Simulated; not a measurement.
# Geometry relaxation of C6Si4 (part 2 of 2)

Continued. System: C6Si4. Method: RKS PBE-D4/def2-SVP. The geometry: GFN2-xTB start.

Geometry of the input (Å):
```
Si -0.9777  -3.5482  -0.5205
Si -1.3125  2.2300  -1.7756
Si 0.2812  2.4081  -0.1880
Si 2.1608  0.7481  1.7913
C  1.2474  2.2425  1.2403
C  0.3215  -1.3164  0.7235
C  -0.9730  -0.7079  -1.0220
C  -0.5442  -1.8164  -0.2796
C  -1.1409  0.4032  -1.5055
C  0.9376  -0.6430  1.5362
```

```
Total energy: -37687.20191465 eV, -1384.9791250603 hartree
Atom 0 at    -1.464716    -2.650993    -1.111522 Å, force    -0.004316    -0.000427    -0.002482 eV/Å
Atom 1 at    -1.579487     1.951303    -2.041456 Å, force     0.001864    -0.003074    -0.001236 eV/Å
Atom 2 at     0.012082     1.869405    -0.341725 Å, force    -0.004699    -0.006568     0.000308 eV/Å
Atom 3 at     2.335516     1.091268     2.314329 Å, force    -0.002760     0.000621    -0.002528 eV/Å
Atom 4 at     1.136499     1.238305     0.988310 Å, force     0.003553    -0.001945     0.000857 eV/Å
Atom 5 at     0.580855    -1.184327     0.859614 Å, force    -0.006051    -0.013787    -0.008277 eV/Å
Atom 6 at    -1.023903    -0.904143    -0.941983 Å, force    -0.004679    -0.005497     0.000366 eV/Å
Atom 7 at    -0.281490    -1.738315     0.021327 Å, force     0.011623     0.005289     0.006873 eV/Å
Atom 8 at    -0.956332     0.498533    -1.123153 Å, force     0.003156     0.014666     0.001060 eV/Å
Atom 9 at     1.240975    -0.171047     1.376280 Å, force     0.002308     0.010722     0.005058 eV/Å
Dipole moment:     0.023405     0.059584     0.012178 e Å
Checks for a lower state left out: stability, starts, cluster_reference, orbital_swaps, neighbouring_geometries, increment
```

### Trajectory as extended XYZ (Å, eV, eV/Å), 10 of the 31 frames kept, from step=1 to step=31
```
10
Properties=species:S:1:pos:R:3:forces:R:3 step=1 energy=-37684.17883
Si   -0.9777   -3.5482   -0.5205    0.1108   0.2791   0.0691
Si   -1.3125    2.2300   -1.7756   -0.9578  -0.2108  -0.7299
Si    0.2812    2.4081   -0.1880    1.5085  -0.2881   1.2103
Si    2.1608    0.7481    1.7913   -0.0324   0.3051  -0.5291
C     1.2474    2.2425    1.2403   -0.7957  -0.5160  -0.3722
C     0.3215   -1.3164    0.7235   -1.1929  -1.8889  -1.0935
C    -0.9730   -0.7079   -1.0220    0.1123  -2.5707   0.5513
C    -0.5442   -1.8164   -0.2796   -0.0414  -0.2604  -0.0647
C    -1.1409    0.4032   -1.5055   -0.0796   3.2979  -0.9144
C     0.9376   -0.6430    1.5362    1.3682   1.8529   1.8730
10
Properties=species:S:1:pos:R:3:forces:R:3 step=4 energy=-37684.65572
Si   -0.9216   -3.5157   -0.5780    0.0073   0.2790   0.0410
Si   -1.4453    2.2719   -1.7207    0.1783  -0.4194   0.2026
Si    0.5121    2.5331   -0.4032    0.1512  -0.1134   0.7486
Si    2.1406    0.7436    1.5596   -0.4458   0.1039   0.0222
C     0.9039    2.0337    1.2223    0.1825  -0.0353  -0.8395
C     0.2705   -1.4178    0.8862   -0.0073  -0.0651   0.0044
C    -0.8865   -0.6639   -0.9924   -0.2265   0.0242  -0.0263
C    -0.5916   -1.7894   -0.1912    0.2213   0.0555  -0.1608
C    -0.9661    0.5223   -1.4290   -0.0846   0.0367  -0.0117
C     0.9840   -0.7177    1.6465    0.0235   0.1337   0.0194
10
Properties=species:S:1:pos:R:3:forces:R:3 step=8 energy=-37684.80298
Si   -0.8587   -3.5455   -0.6731   -0.0332   0.1068   0.0195
Si   -1.4256    2.1839   -1.2794   -0.0035  -0.1167   0.0375
Si    0.8415    2.7643   -0.5879   -0.0692  -0.0187  -0.0571
Si    2.0096    0.7996    1.7753   -0.1557   0.1401   0.0624
C     0.9429    2.0022    0.9498    0.1552  -0.1237   0.0853
C     0.2560   -1.3890    0.8572   -0.0202   0.0778   0.1821
C    -0.9629   -0.7612   -1.0305   -0.0425   0.0761   0.0568
C    -0.5530   -1.8336   -0.2212    0.0387  -0.3388   0.0079
C    -1.0888    0.4146   -1.4633    0.0579   0.2336  -0.1290
C     0.8389   -0.6354    1.6733    0.0724  -0.0365  -0.2654
10
Properties=species:S:1:pos:R:3:forces:R:3 step=11 energy=-37684.87930
Si   -1.2426   -3.4806   -0.6394    0.0694   0.4255  -0.0241
Si   -1.4050    2.0298   -1.1107    0.0757  -0.1621  -0.0512
Si    0.7962    2.8983   -0.5603   -0.0194  -0.0499   0.1120
Si    1.9333    0.9491    1.9722   -0.2643  -0.1525  -0.1892
C     0.9058    1.9990    0.9109    0.1030  -0.0633   0.0019
C     0.3724   -1.4102    0.7878   -0.0851  -0.0278   0.0354
C    -0.8739   -0.8291   -1.0792   -0.0645  -0.0922  -0.0603
C    -0.4962   -1.8907   -0.2277    0.0926  -0.2501   0.0787
C    -0.9692    0.3332   -1.5721   -0.0790   0.0953   0.0654
C     0.9792   -0.5987    1.5186    0.1714   0.2770   0.0314
10
Properties=species:S:1:pos:R:3:forces:R:3 step=14 energy=-37685.20428
Si   -1.5953   -3.0780   -0.8276    0.7806   1.2794   0.1533
Si   -1.4294    1.8662   -1.1108   -0.0062  -0.1905  -0.1552
Si    0.6996    2.8923   -0.5487   -0.0537  -0.0493  -0.1015
Si    1.9044    1.0411    2.0536   -0.0286  -0.0476  -0.0997
C     0.8516    1.9490    0.8940    0.0407  -0.1047   0.1422
C     0.5183   -1.4217    0.8354    0.0212   0.0572  -0.2238
C    -0.8093   -0.9675   -1.0699   -0.5105  -0.9041  -0.1409
C    -0.3445   -1.9359   -0.1453   -0.2512  -0.7255   0.2057
C    -0.9173    0.2038   -1.5800    0.0589   0.6506   0.1046
C     1.1220   -0.5493    1.4993   -0.0513   0.0345   0.1153
10
Properties=species:S:1:pos:R:3:forces:R:3 step=18 energy=-37685.65444
Si   -1.4726   -2.8304   -1.0330    0.3459   0.4460   0.1321
Si   -1.6632    1.8758   -1.5224    0.3494  -0.2452  -0.0354
Si    0.4657    2.4945   -0.4868   -0.0310  -0.1914   0.3890
Si    2.2453    0.9653    1.9662   -0.1185  -0.1323  -0.0868
C     0.9333    1.8264    1.0650   -0.1295  -0.1191  -0.4843
C     0.4688   -1.2976    0.9479    0.1116   0.2381  -0.0297
C    -0.8577   -0.9754   -1.0825   -0.1291  -0.6042   0.0218
C    -0.3337   -1.8414   -0.0363   -0.1370  -0.0555  -0.0607
C    -0.9016    0.2770   -1.4896   -0.2079   0.5907   0.1650
C     1.1157   -0.4941    1.6714   -0.0539   0.0728  -0.0110
10
Properties=species:S:1:pos:R:3:forces:R:3 step=21 energy=-37686.21053
Si   -1.2294   -2.7010   -1.1803   -0.0818  -0.0755  -0.2352
Si   -1.7579    1.9360   -1.8969    0.2928  -0.0046   0.0485
Si    0.1987    2.0115   -0.4268   -0.7400  -0.2422  -0.5637
Si    2.4783    0.9416    1.9286   -0.3180   0.4010   0.1607
C     0.9785    1.3471    1.0055    0.9594  -0.8675   0.6214
C     0.4100   -1.1289    1.0408   -0.5758  -0.8040   0.1025
C    -0.8938   -0.8698   -0.9918   -0.3519   0.5984  -0.5704
C    -0.3646   -1.6736    0.0474    0.4830   0.2038   0.5872
C    -0.9377    0.5028   -1.2862    0.1780  -0.1607   0.6051
C     1.1181   -0.3658    1.7598    0.1541   0.9513  -0.7562
10
Properties=species:S:1:pos:R:3:forces:R:3 step=24 energy=-37686.97482
Si   -1.1826   -2.6635   -1.2691   -0.0896   0.0577  -0.0126
Si   -1.7079    1.9678   -1.9672    0.1909   0.1060   0.1207
Si    0.1163    1.8575   -0.4226   -0.2848   0.0506  -0.1261
Si    2.4926    1.0671    2.0800   -0.2416  -0.0981   0.2198
C     1.1185    1.1571    0.9439    0.3683  -0.5650   0.4347
C     0.3766   -1.1261    1.0379    0.1141  -0.0884   0.7787
C    -0.9784   -0.8718   -0.9597   -0.2047  -0.0688  -0.0991
C    -0.3852   -1.6761    0.0937    0.0710   0.0350  -0.2561
C    -0.9932    0.5322   -1.1550    0.1571  -0.3438   0.1834
C     1.1434   -0.2441    1.6181   -0.0806   0.9148  -1.2435
10
Properties=species:S:1:pos:R:3:forces:R:3 step=28 energy=-37687.19325
Si   -1.3479   -2.6671   -1.1971   -0.0413  -0.0237   0.0256
Si   -1.6324    1.9673   -1.9868   -0.0023  -0.0465  -0.0029
Si    0.0555    1.8627   -0.3904    0.0450  -0.0596   0.0653
Si    2.3815    1.0734    2.2714   -0.0856   0.0196  -0.0889
C     1.1764    1.2254    0.9439    0.0600  -0.0088   0.0774
C     0.4763   -1.1635    0.9549   -0.0173  -0.0330  -0.1043
C    -1.0239   -0.9061   -0.9454    0.1044   0.1201   0.0098
C    -0.3202   -1.7278    0.0593   -0.0306  -0.0016  -0.0157
C    -0.9654    0.4998   -1.1197   -0.0448  -0.0380  -0.0048
C     1.2000   -0.1642    1.4098    0.0126   0.0714   0.0386
10
Properties=species:S:1:pos:R:3:forces:R:3 step=31 energy=-37687.20187
Si   -1.4647   -2.6510   -1.1115   -0.0043  -0.0004  -0.0025
Si   -1.5795    1.9513   -2.0415    0.0019  -0.0031  -0.0012
Si    0.0121    1.8694   -0.3417   -0.0047  -0.0066   0.0003
Si    2.3355    1.0913    2.3143   -0.0028   0.0006  -0.0025
C     1.1365    1.2383    0.9883    0.0036  -0.0019   0.0009
C     0.5809   -1.1843    0.8596   -0.0061  -0.0138  -0.0083
C    -1.0239   -0.9041   -0.9420   -0.0047  -0.0055   0.0004
C    -0.2815   -1.7383    0.0213    0.0116   0.0053   0.0069
C    -0.9563    0.4985   -1.1232    0.0032   0.0147   0.0011
C     1.2410   -0.1710    1.3763    0.0023   0.0107   0.0051
```

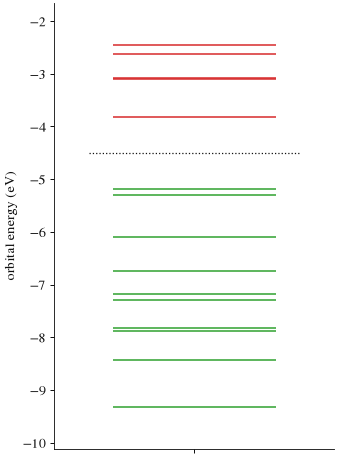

Figure 1. Orbital energies near the frontier; the dotted line parts filled from empty levels, and levels within 0.02 eV of each other stand side by side. Highest filled −5.18 eV, lowest empty −3.82 eV, 1.36 eV apart.

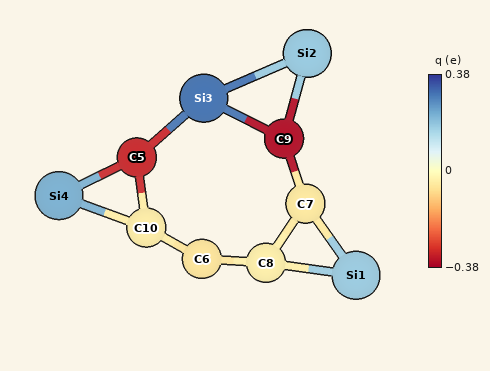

Figure 2. Mulliken charges, as the colour of each atom (ball-and-stick view, seen on its broad side; atoms are numbered from 1 in the order of the input; Mulliken charges depend strongly on the basis). By element: Si +0.17 to +0.30 and C −0.36 to −0.04 e.

### Summary

- outcome: converged
- total energy: −37687.2019 eV
- mean-field energy: −37686.5444 eV
- dispersion energy: −0.6575 eV
- HOMO: −5.18 eV
- LUMO: −3.82 eV
- largest force (length of the vector) at the end: 0.017 eV/Å
- dipole moment: 0.31 D
- wall time: 44 s (CPU time 2.7 min)
- peak memory: 0.24 GiB

Hardware: 4 threads of Arm Neoverse V2. The host was shared, and the program was a development build.
